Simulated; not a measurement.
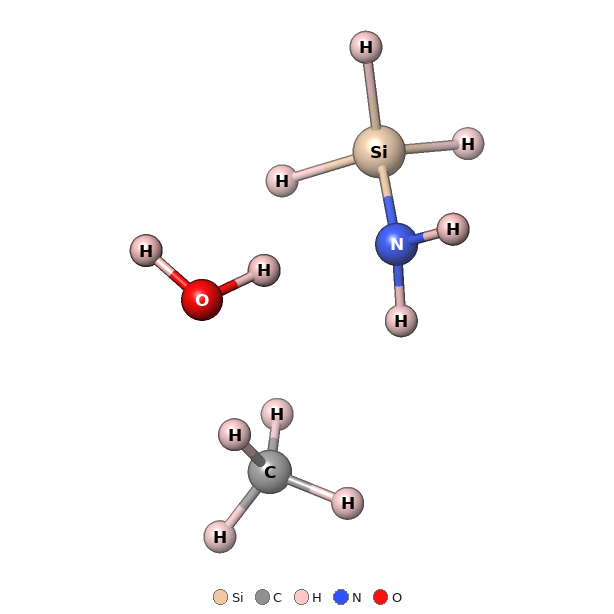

Depth is shown by fading: the farther an atom, the more it takes the colour of the background. The geometry was computed by an optimisation with PBE0-D4/def2-TZVP.

List the symmetry elements and name the point group.

Answer. It has no symmetry element but the identity, so the point group is C1. The group has 1 operation. The geometry is chiral, and symmetry allows a dipole moment.

The PBE0-D4/def2-TZVP run behind this (15 atoms in its input) took 42 s of wall time on 8 threads of Arm Neoverse V2. The host was shared, and the program was a development build.
